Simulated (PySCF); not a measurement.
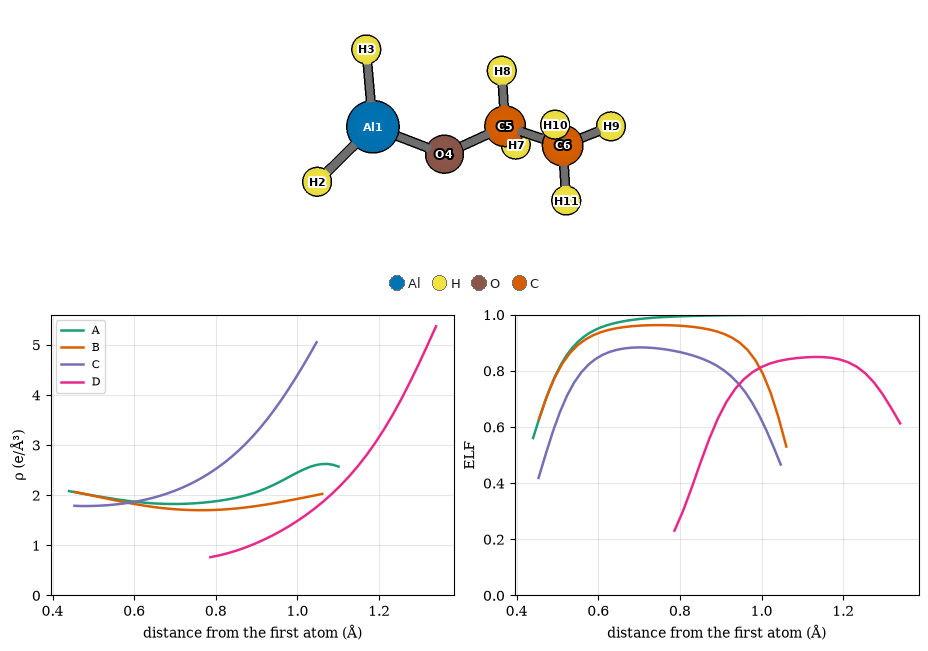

Figure. C$_{2}$H$_{7}$AlO (AlH2(OEt)). Electron density and electron localisation function along straight lines between neighbouring atoms. The curves leave out the atomic cores. The structure is drawn too.

Geometry: PBE0-D3(BJ)/def2-SVP.

All numbers below come from PySCF 2.14.0, PBE0/pcSseg-1 Al:pcSseg-2, SCF density, gas phase, non-relativistic.

Input file:

```
{"job": {"kind": "nmr", "xc": "PBE0", "basis": {"default": "pcSseg-1", "Al": "pcSseg-2"}}, "charge": 0, "multiplicity": 1}
Al     0.930367     1.709252    -1.120037
H      2.252356     1.869058    -1.969967
H     -0.302304     2.710941    -1.160408
O      0.868307     0.359070    -0.087639
C     -0.031740    -0.186105     0.829221
C     -0.705655    -1.424361     0.274190
H      0.519353    -0.449631     1.750761
H     -0.801903     0.554428     1.125719
H     -1.358220    -1.888961     1.029602
H     -1.321383    -1.176174    -0.604852
H      0.048893    -2.163017    -0.035700
```

Launched as:

```sh
OMP_NUM_THREADS=1 python probes_run.py task.json out
```

**Which curve belongs to which contact (Al–O, C–C, C–H and C–O)? The first atom named is at distance zero.**

Curve A: C–H (1.10 Å): ρ at the midpoint is about 1.9 e/Å³; the ELF climbs to about 1 towards the hydrogen, as it does in any bond to H; an ordinary covalent bond to hydrogen. Curve B: C–C (1.52 Å): the density is about 1.7 e/Å³ at the midpoint; the ELF peaks at about 0.95 between the atoms, as expected for localised, covalent bonding. Curve C: C–O (1.40 Å): ρ at the midpoint is about 2.1 e/Å³, with its minimum of 1.8 e/Å³ about 0.5 Å from C; the ELF peaks at about 0.90 between the atoms (a shared but strongly polarised pair). Curve D: Al–O (1.70 Å): the density is about 0.9 e/Å³ at the midpoint; the ELF peaks at about 0.85 in the valence shell of O, 0.6 Å from its nucleus, and is about 0.45 at the midpoint.

The PBE0/pcSseg-1 Al:pcSseg-2 NMR shielding run behind this (11 atoms in its input) took 9.6 s of wall time on one thread of Arm Neoverse V2, with a peak memory of 0.63 GiB. The host was shared, so the time is rough.
